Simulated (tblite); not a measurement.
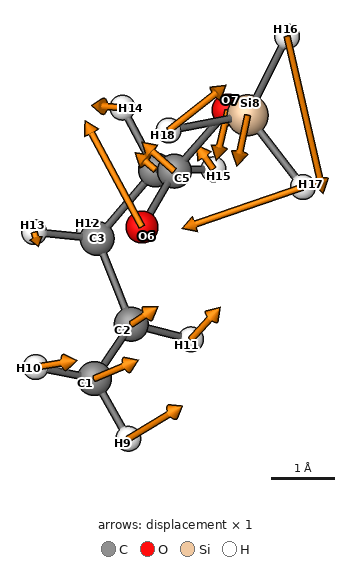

A relaxation of C₅H₁₀O₂Si. The starting structure is drawn; orange arrows show the displacements, at their true length. The two geometries are superimposed by the best rigid fit.

The picture is a ball-and-stick view, seen from a free direction.

The calculation used GFN2-xTB geometry optimisation, gas phase (tblite 0.8.0). 

Which element moves most?

Answer. Hydrogen: up to 2.71 Å, against 1.95 Å for oxygen.

Describe the change and its energy.

Answer. After 245 geometry steps the energy has fallen by 0.812 eV. The atom that moves furthest after the best rigid fit is an H atom (2.71 Å). By element the largest moves are H 2.71 Å, O 1.95 Å, C 0.88 Å, Si 0.88 Å. Among the contacts that change: C–O 1.402 → 1.325 Å, C–O 1.279 → 1.202 Å, O–Si 1.738 → 1.661 Å, C–H 1.139 → 1.090 Å. Among the angles between lasting bonds that change: O–Si–H 110.1° → 97.6°, C–C–H 114.3° → 122.0°, C–C–O 119.2° → 112.9°. Among other motions, groups turn about C–C by about 85°.

Timing: the GFN2-xTB geometry optimisation behind this (18 atoms in its input) took 1.7 s of wall time on one thread of Arm Neoverse V1, with a peak memory of 0.18 GiB. The host was shared with other jobs.
